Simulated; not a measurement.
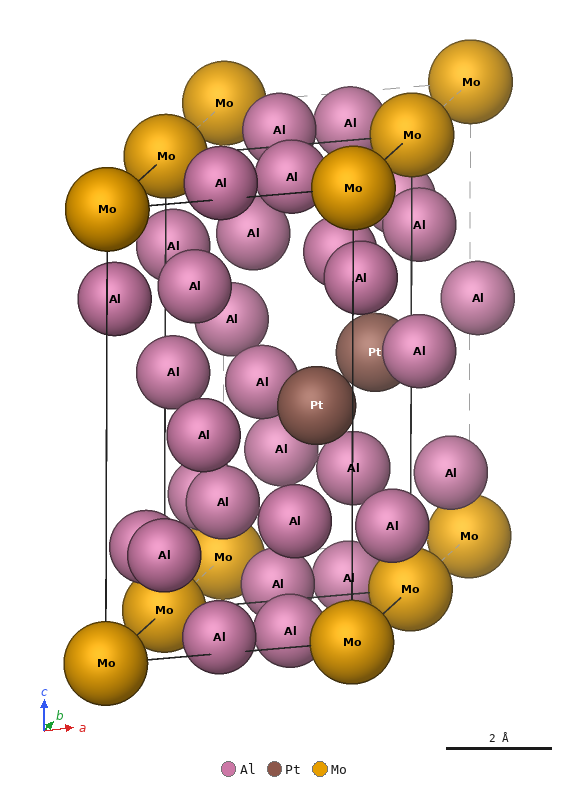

The figure gives a spheres-only picture of the atoms, viewed slightly off an axis. 1×2×1 cells are drawn; the solid outline is the cell (the run's own, in a reduced setting). A few atoms beyond the faces are included. Cell: a = 4.897 Å, b = 4.915 Å, c = 8.852 Å, α = 89.17°, β = 88.18°, γ = 60.64°.

- The structure is one of Al10MoPt.
- The atoms as placed leave only P1.
- Atoms per cell: 12 (10 Al, 1 Mo, 1 Pt).

Note that this is a known structure type with a point defect put in, with the atoms shaken, and that it hasn't been relaxed. It went into a calculation with the program.

At this level of theory the cell isn't at rest (compressed, at 16 GPa and force components up to 8.9 eV/Å), so its distances can differ from those at equilibrium, the more so the softer the solid.

Time and hardware: the run behind this (12 atoms in its input) took 48 s on 2 threads (processor not recorded). The program was a development build.
